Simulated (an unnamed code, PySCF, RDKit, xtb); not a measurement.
# Which structure has the formula CH2LiN?, part 2 of 2

Only the formula CH2LiN is given. Aim: find the structure of lowest free energy at 298.15 K, then its properties.

xtb, the unnamed code and PySCF; isolated molecules.

**12. Density, orbitals and dipole (PBE0/def2-TZVPD)**

input.yaml

```yaml
crystal:
  periodic: [false, false, false]
  atoms:
    - {symbol: C, position_ang: [-0.124003, 0.476344, 0.314082]}
    - {symbol: Li, position_ang: [0.421313, -2.304064, -0.490400]}
    - {symbol: N, position_ang: [0.106296, -0.697226, -0.025601]}
    - {symbol: H, position_ang: [0.344902, 1.363546, -0.167518]}
    - {symbol: H, position_ang: [-0.822238, 0.757800, 1.133935]}
basis:
  gaussian:
    orbitals: def2-TZVPD
output: {forces: true, orbitals: {seedname: orbitals}}
hamiltonian:
  xc: {name: PBE0}
```

Run with:

```bash
$ dft run input.yaml --threads 1 --pin off --max-ram 2610MiB --events-out events.jsonl --progress --plain --runs-dir runs
```

The log of the run, shortened:

```text
Warning: RAYON_NUM_THREADS=1 ignored (pool sized by the plan → 1); use --threads N
Functional definition: PBE0
  name "PBE0"
[...]
620 factors; their error is unknown
[...]
mean field -2760.77192980 eV, -101.4564971016 hartree, gradient 8.6e-6 eV, S^2 0.000000; 0 other end points of the search recorded, 0 dependent functions left out
[...]
reference -2760.77197191 eV, -101.4564986492 hartree; 9, 9 occupied and 100, 100 virtual orbitals, 620 factors
Total energy: -2760.77197191 eV, -101.4564986492 hartree
Atom 0 at    -0.124003     0.476344     0.314082 Å, force    -0.007143     0.037671     0.010613 eV/Å
Atom 1 at     0.421313    -2.304064    -0.490400 Å, force     0.007565    -0.038187    -0.011121 eV/Å
Atom 2 at     0.106296    -0.697226    -0.025601 Å, force    -0.002898     0.014036     0.004202 eV/Å
Atom 3 at     0.344902     1.363546    -0.167518 Å, force    -0.000785    -0.007934     0.000401 eV/Å
Atom 4 at    -0.822238     0.757800     1.133935 Å, force     0.003261    -0.005586    -0.004095 eV/Å
Dipole moment:     0.196652    -1.003198    -0.290168 e Å
```

It took 2.1 s on 1 thread of Arm Neoverse V1, shared host.

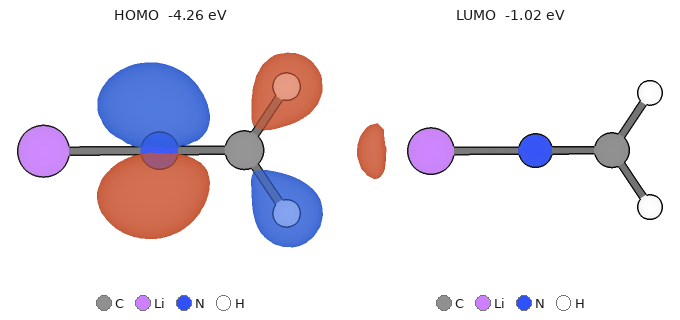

Frontier orbitals of this run, surfaces at ±0.2 Å^-3/2.

**13. Frequencies after a tight-binding relaxation (GFN2-xTB)**

start.xyz

```xyz
5
c620
C     -0.124003     0.476344     0.314082
Li     0.421313    -2.304064    -0.490400
N      0.106296    -0.697226    -0.025601
H      0.344902     1.363546    -0.167518
H     -0.822238     0.757800     1.133935
```

Run with:

```bash
$ xtb start.xyz --gfn 2 --ohess tight
```

The log of the run, shortened:

```text
* xtb version 6.7.1
[...]
          :  # basis functions                  14          :
[...]
          :  # electrons                        12          :
[...]
          :  Hamiltonian                  GFN2-xTB          :
[...]
          :  net charge                          0          :
          :  unpaired electrons                  0          :
[...]
   *** convergence criteria satisfied after 11 iterations ***
[...]
   *** GEOMETRY OPTIMIZATION CONVERGED AFTER 8 ITERATIONS ***
[...]
   *** convergence criteria satisfied after 3 iterations ***
[...]
         ::                     SUMMARY                     ::
         :::::::::::::::::::::::::::::::::::::::::::::::::::::
         :: total energy              -6.293923660663 Eh    ::
         :: gradient norm              0.000287857731 Eh/a0 ::
         :: HOMO-LUMO gap              1.902234817768 eV    ::
         ::.................................................::
         :: SCC energy                -6.389928531982 Eh    ::
         :: -> isotropic ES            0.046136648641 Eh    ::
         :: -> anisotropic ES          0.011984832288 Eh    ::
         :: -> anisotropic XC          0.007325183988 Eh    ::
         :: -> dispersion             -0.001440396133 Eh    ::
         :: repulsion energy           0.096004871319 Eh    ::
         :: add. restraining           0.000000000000 Eh    ::
         :: total charge              -0.000000000000 e     ::
         :::::::::::::::::::::::::::::::::::::::::::::::::::::
[...]
         6        2.0000           -0.2751407              -7.4870 (HOMO)
         7                         -0.2052349              -5.5847 (LUMO)
[...]
     #   Z          covCN         q      C6AA      α(0)
     1   6          2.828     0.077    26.266     8.398
     2   3          0.782     0.453    42.705    20.806
     3   7          1.619    -0.487    33.516     8.525
     4   1          0.922    -0.022     3.460     2.909
     5   1          0.922    -0.022     3.461     2.909
[...]
          | TOTAL ENERGY               -6.293923660663 Eh   |
          | TOTAL ENTHALPY             -6.261946480031 Eh   |
          | TOTAL FREE ENERGY          -6.290803045764 Eh   |
          | GRADIENT NORM               0.000287828090 Eh/α |
[...]
```

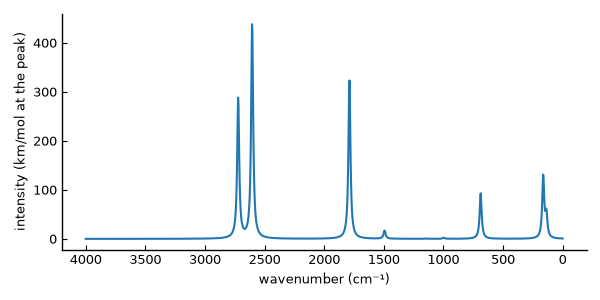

Harmonic infrared spectrum, unscaled, lines broadened by 10 cm⁻¹.

**14. Electronic excitations (TD-CAM-B3LYP/def2-SVPD)**

An in-house driver calls PySCF's response routines at TD-CAM-B3LYP/def2-SVPD; it has no typed input.

The log of the run:

```text
coarse grid: 4464 points
cycle   1  E = -101.3001892350  dE =  1.104e-01  |g| = 6.620e-01  |ddm| = 2.403e+00
cycle   2  E = -101.1231598786  dE =  1.770e-01  |g| = 1.093e+00  |ddm| = 1.380e+00
cycle   3  E = -101.4115753112  dE = -2.884e-01  |g| = 2.548e-02  |ddm| = 8.141e-01
cycle   4  E = -101.4118268862  dE = -2.516e-04  |g| = 2.005e-02  |ddm| = 6.444e-02
cycle   5  E = -101.4119235045  dE = -9.662e-05  |g| = 5.780e-03  |ddm| = 2.208e-02
cycle   6  E = -101.4119347043  dE = -1.120e-05  |g| = 1.718e-03  |ddm| = 8.188e-03
cycle   7  E = -101.4119356830  dE = -9.787e-07  |g| = 1.887e-04  |ddm| = 2.873e-03
final grid: 43792 points
cycle   8  E = -101.4259521379  dE = -4.895e-05  |g| = 2.333e-03  |ddm| = 3.492e-02
cycle   9  E = -101.4259530604  dE = -9.225e-07  |g| = 1.421e-03  |ddm| = 4.962e-03
cycle  10  E = -101.4259535646  dE = -5.042e-07  |g| = 3.756e-04  |ddm| = 1.856e-03
cycle  11  E = -101.4259536068  dE = -4.220e-08  |g| = 1.143e-04  |ddm| = 5.912e-04
cycle  12  E = -101.4259536098  dE = -2.974e-09  |g| = 8.340e-05  |ddm| = 1.475e-04
cycle  13  E = -101.4259536114  dE = -1.613e-09  |g| = 8.314e-06  |ddm| = 8.266e-05
cycle  14  E = -101.4259536115  dE = -6.978e-11  |g| = 1.730e-06  |ddm| = 2.364e-05
converged SCF energy = -101.4259536115

Static polarisability (au): isotropic 37.164, principal 20.248 36.002 55.242

Singlet excitations
state   eV       nm        f      main configurations
  1   2.2913    541.1   0.02266   H->L 0.95
  2   2.7941    443.7   0.00000   H->L+5 0.49, H->L+1 0.48
  3   4.1321    300.1   0.00003   H->L+1 0.49, H->L+5 0.43
  4   4.1422    299.3   0.13844   H->L+2 0.98
  5   4.3093    287.7   0.00260   H->L+3 0.95
  6   5.3177    233.2   0.00116   H->L+4 0.95
  7   5.9546    208.2   0.01929   H-1->L 0.95
  8   6.0172    206.0   0.07715   H->L+6 0.97

Triplet excitations (Tamm-Dancoff, eV): 2.2902 2.4102 3.6474
```

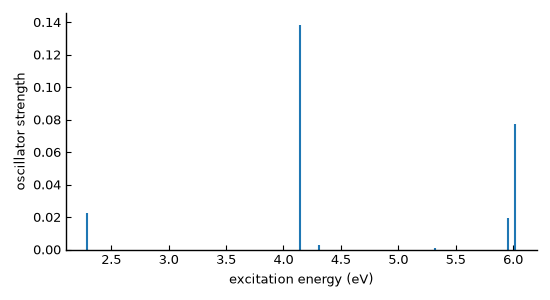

Vertical excitations as sticks.

The roots found:

| excited state | energy (eV) | strength |
| --- | --- | --- |
| 1 | 2.291 | 0.0227 |
| 2 | 2.794 | 0.0000 |
| 3 | 4.132 | 0.0000 |
| 4 | 4.142 | 0.1384 |
| 5 | 4.309 | 0.0026 |
| 6 | 5.318 | 0.0012 |
| 7 | 5.955 | 0.0193 |
| 8 | 6.017 | 0.0771 |

**15. NMR shieldings (GIAO PBE0/pcSseg-1)**

An in-house driver calls PySCF's response routines at GIAO PBE0/pcSseg-1; it has no typed input.

The log of the run:

```text
coarse grid: 4464 points
cycle   1  E = -101.2882260156  dE =  1.405e-01  |g| = 6.554e-01  |ddm| = 1.823e+00
cycle   2  E = -100.0735033354  dE =  1.215e+00  |g| = 1.657e+00  |ddm| = 2.370e+00
cycle   3  E = -101.3764394805  dE = -1.303e+00  |g| = 2.500e-01  |ddm| = 2.312e+00
cycle   4  E = -101.3913086233  dE = -1.487e-02  |g| = 1.379e-01  |ddm| = 2.691e-01
cycle   5  E = -101.3958889178  dE = -4.580e-03  |g| = 1.811e-02  |ddm| = 9.277e-02
cycle   6  E = -101.3959977038  dE = -1.088e-04  |g| = 8.030e-03  |ddm| = 3.503e-02
cycle   7  E = -101.3960134281  dE = -1.572e-05  |g| = 2.178e-03  |ddm| = 7.083e-03
cycle   8  E = -101.3960145135  dE = -1.085e-06  |g| = 3.452e-04  |ddm| = 1.756e-03
final grid: 43792 points
cycle   9  E = -101.4066198209  dE = -5.746e-05  |g| = 5.012e-03  |ddm| = 2.497e-02
cycle  10  E = -101.4066150908  dE =  4.730e-06  |g| = 6.533e-03  |ddm| = 8.457e-03
cycle  11  E = -101.4066250257  dE = -9.935e-06  |g| = 1.497e-03  |ddm| = 5.780e-03
cycle  12  E = -101.4066254851  dE = -4.594e-07  |g| = 3.492e-04  |ddm| = 1.125e-03
cycle  13  E = -101.4066255166  dE = -3.146e-08  |g| = 2.839e-05  |ddm| = 2.304e-04
cycle  14  E = -101.4066255168  dE = -2.235e-10  |g| = 4.932e-06  |ddm| = 3.052e-05
converged SCF energy = -101.4066255168

GIAO shielding tensors (ppm)
atom      isotropic    diamagn.    paramagn.     s11        s22        s33       span
  0 C       23.676     251.570    -227.894    -76.873     39.080    108.821    185.694
  1 Li      81.019     100.091     -19.072     77.339     78.520     87.198      9.858
  2 N     -292.891     325.391    -618.282   -826.214   -269.892    217.432   1043.646
  3 H       21.280      28.781      -7.502     19.586     20.215     24.037      4.451
  4 H       21.280      28.395      -7.116     19.586     20.215     24.037      4.451
```

Isotropic shieldings (absolute, not shifts):

| atoms | shielding (ppm) |
| --- | --- |
| C1 | 23.7 |
| Li2 | 81.0 |
| N3 | -292.9 |
| H4 | 21.28 |
| H5 | 21.28 |

**16. The cation at the same geometry (PBE0/def2-TZVPD)**

input.yaml: that of step 12 with these lines changed.

```diff
@@ -11,3 +11,6 @@
     orbitals: def2-TZVPD
-output: {forces: true, orbitals: {seedname: orbitals}}
+total_charge: 1
+magnetization:
+  spin_polarized: true
+  initial_magnetization: 1
 hamiltonian:
```

Run with:

```bash
$ dft run input.yaml --threads 1 --pin off --max-ram 2610MiB --events-out events.jsonl --progress --plain --runs-dir runs
```

The log of the run:

```text
Warning: RAYON_NUM_THREADS=1 ignored (pool sized by the plan → 1); use --threads N
[... 2 set-up lines as earlier in the session ...]
  parameter a = 0.25
  parameter kappa = 0.804
  parameter beta = 0.06672455060314922
  exchange = (1 - a)*pbe_x(kappa = kappa, mu = beta*pi^2/3) + a*exact_x
  correlation = pbe_c(beta = beta)
620 factors; their error is unknown
mean field evaluation 1: about -2742.8361 eV, gradient 5.2e1 eV
mean field evaluation 2: about -2730.8404 eV, gradient 6.7e1 eV
mean field evaluation 4: about -2754.1083 eV, gradient 6.5e0 eV
mean field evaluation 8: about -2754.3070 eV, gradient 9.0e-2 eV
mean field evaluation 16: about -2754.3054 eV, gradient 1.7e-4 eV
mean field -2754.30537425 eV, -101.2188555686 hartree, gradient 4.2e-5 eV, S^2 0.761292; 0 other end points of the search recorded, 0 dependent functions left out
reference -2754.30540201 eV, -101.2188565885 hartree; 9, 8 occupied and 100, 101 virtual orbitals, 620 factors
Total energy: -2754.30540201 eV, -101.2188565885 hartree
```

Run time: 2.9 s. Hardware: 1 thread of Arm Neoverse V1, shared host.

Difference from the parent: 6.47 eV.

**17. The anion at the same geometry (PBE0/def2-TZVPD)**

input.yaml: that of step 16 with these lines changed.

```diff
@@ -1 +1,4 @@
+basis:
+  gaussian:
+    orbitals: def2-TZVPD
 crystal:
@@ -8,6 +11,3 @@
     - {symbol: H, position_ang: [-0.822238, 0.757800, 1.133935]}
-basis:
-  gaussian:
-    orbitals: def2-TZVPD
-total_charge: 1
+total_charge: -1
 magnetization:
@@ -17 +17,3 @@
   xc: {name: PBE0}
+scf:
+  lower_state_search: "off"
```

Run with:

```bash
$ dft run input.yaml --threads 1 --pin off --max-ram 2610MiB --events-out events.jsonl --progress --plain --runs-dir runs
```

The log of the run, shortened:

```text
Warning: RAYON_NUM_THREADS=1 ignored (pool sized by the plan → 1); use --threads N
[... 2 set-up lines as earlier in the session ...]
[...]
620 factors; their error is unknown
[...]
mean field -2761.04583451 eV, -101.4665629141 hartree, gradient 3.7e-6 eV, S^2 0.750498; 0 other end points of the search recorded, 0 dependent functions left out
reference -2761.04589706 eV, -101.4665652127 hartree; 10, 9 occupied and 99, 100 virtual orbitals, 620 factors
Total energy: -2761.04589706 eV, -101.4665652127 hartree
Checks for a lower state left out: stability, starts, cluster_reference, orbital_swaps, neighbouring_geometries, increment
```

It took 1.7 s on 1 thread of Arm Neoverse V1, shared host.

Parent less the species with the added electron: 0.27 eV.

**18. The triplet at the same geometry (PBE0/def2-TZVPD)**

input.yaml

```yaml
crystal:
  periodic: [false, false, false]
  atoms:
    - {symbol: C, position_ang: [-0.124003, 0.476344, 0.314082]}
    - {symbol: Li, position_ang: [0.421313, -2.304064, -0.490400]}
    - {symbol: "N", position_ang: [0.106296, -0.697226, -0.025601]}
    - {symbol: H, position_ang: [0.344902, 1.363546, -0.167518]}
    - {symbol: H, position_ang: [-0.822238, 0.757800, 1.133935]}
basis:
  gaussian:
    orbitals: def2-TZVPD
magnetization:
  spin_polarized: true
  initial_magnetization: 2
hamiltonian:
  xc: pbe0
```

Run with:

```bash
$ dft run input.yaml --threads 1 --pin off --max-ram 2610MiB --events-out events.jsonl --progress --plain --runs-dir runs
```

The log of the run, shortened:

```text
Warning: RAYON_NUM_THREADS=1 ignored (pool sized by the plan → 1); use --threads N
[... 7 set-up lines as earlier in the session ...]
620 factors; their error is unknown
mean field evaluation 1: about -2750.5704 eV, gradient 4.0e1 eV
mean field evaluation 2: about -2724.7263 eV, gradient 7.6e1 eV
mean field evaluation 4: about -2758.4144 eV, gradient 4.6e0 eV
mean field evaluation 8: about -2758.5252 eV, gradient 2.8e-2 eV
mean field evaluation 16: about -2758.5296 eV, gradient 1.7e-3 eV
mean field evaluation 32: about -2758.6252 eV, gradient 2.4e0 eV
mean field -2758.70068877 eV, -101.3803803980 hartree, gradient 1.7e-5 eV, S^2 2.004812; 3 other end points of the search recorded, 0 dependent functions left out
reference -2758.70072490 eV, -101.3803817254 hartree; 10, 8 occupied and 99, 101 virtual orbitals, 620 factors
Total energy: -2758.70072490 eV, -101.3803817254 hartree
```

Wall time 7.5 s (1 thread of Arm Neoverse V1, shared host).

It lies 2.07 eV above the singlet.

**19. Stability of the closed-shell solution (PBE0/def2-SVP)**

run.py

```python
from pyscf import gto, dft

molecule = gto.M(
    atom=[
    ('C', (-0.124003, 0.476344, 0.314082)),
    ('Li', (0.421313, -2.304064, -0.490400)),
    ('N', (0.106296, -0.697226, -0.025601)),
    ('H', (0.344902, 1.363546, -0.167518)),
    ('H', (-0.822238, 0.757800, 1.133935)),
],
    verbose=3,
    basis='def2-svp',
    max_memory=1860,
)

calc0 = dft.RKS(molecule)
calc0.xc = 'pbe0'
calc0 = calc0.density_fit(auxbasis='def2-universal-jkfit')
calc0.max_cycle = 100
calc0.grids.level = 3
calc0.kernel()
if not calc0.converged:
    calc0 = calc0.newton().run(calc0.mo_coeff, calc0.mo_occ)

energy = calc0.e_tot
print('E(%s) = %.9f' % ('PBE0', energy))
mo_i, mo_e, stable_i, stable_e = calc0.stability(internal=True, external=True, return_status=True)
print('stable: internal', stable_i, 'external', stable_e)
```

Run with:

```bash
$ OMP_NUM_THREADS=1 python run.py
```

The log of the run:

```text
converged SCF energy = -101.343765001834
E(PBE0) = -101.343765002
<class 'pyscf.df.df_jk.DFRKS'> wavefunction is stable in the internal stability analysis
<class 'pyscf.df.df_jk.DFRKS'> wavefunction is stable in the real -> complex stability analysis
<class 'pyscf.df.df_jk.DFRKS'> wavefunction is stable in the RHF/RKS -> UHF/UKS stability analysis
stable: internal True external True
```

**20. Results**

This closing draws on all 2 parts.

```
                                                    quantity                                                                     value
                                      lowest structure found                                                   [Li][N]=C, singlet, C2v
                                               next finalist                       [Li]1[CH][NH]1 ‡, singlet, 5.8 kcal/mol higher in G
                   share at equilibrium, among the finalists                                                                   100.0 %
                                                      funnel  16 starts, 10 minima at GFN2-xTB, 11 screening runs, 3 relaxed, 3 ranked
harmonic wavenumbers, lowest and highest (PBE0-D4/def2-TZVP)                                                         192 and 2835 cm⁻¹
                         rotational constants, same geometry                                                9.772, 0.3804, 0.3662 cm⁻¹
                             dipole moment (PBE0/def2-TZVPD)                                                                    5.10 D
                               HOMO energy (PBE0/def2-TZVPD)                                                                  -4.26 eV
                               LUMO energy (PBE0/def2-TZVPD)                                                                  -1.02 eV
                             HOMO–LUMO gap (PBE0/def2-TZVPD)                                                                   3.23 eV
                  lowest excitation (TD-CAM-B3LYP/def2-SVPD)                                                       2.29 eV (f = 0.023)
                strongest of the states computed, same level                                                       4.14 eV (f = 0.138)
         lowest triplet excitation, same level, Tamm-Dancoff                                                                   2.29 eV
                                  vertical ionisation energy                                                                   6.47 eV
                                  vertical electron affinity                                                                   0.27 eV
                               vertical triplet less singlet                                                                  +2.07 eV
```

In words: The search ends on `[Li][N]=C`. Among the finalists first place is clear (5.8 kcal/mol); structures outside the list aren't covered. r2SCAN-D4/def2-SVP, PBE0-D4/def2-TZVP, HF/def2-TZVPP and MP2/def2-TZVPP already put its bonding pattern lowest among the structures in one piece; GFN2-xTB favours the singlet [LiH][N][CH] ‡ (c009, not a finalist); HF/STO-3G favours the singlet [Li]1[CH][NH]1 ‡. One minimum inside the window was never screened. Lowest found is not proven lowest: the search is finite, and each finalist counts with one conformer. Bonds to the alkali or alkaline-earth atom are largely ionic, and its place along soft bends is ill-defined.

‡ marks the bonded skeleton alone, with all bonds drawn single: no Lewis structure was assigned that passes a check against the bond lengths.
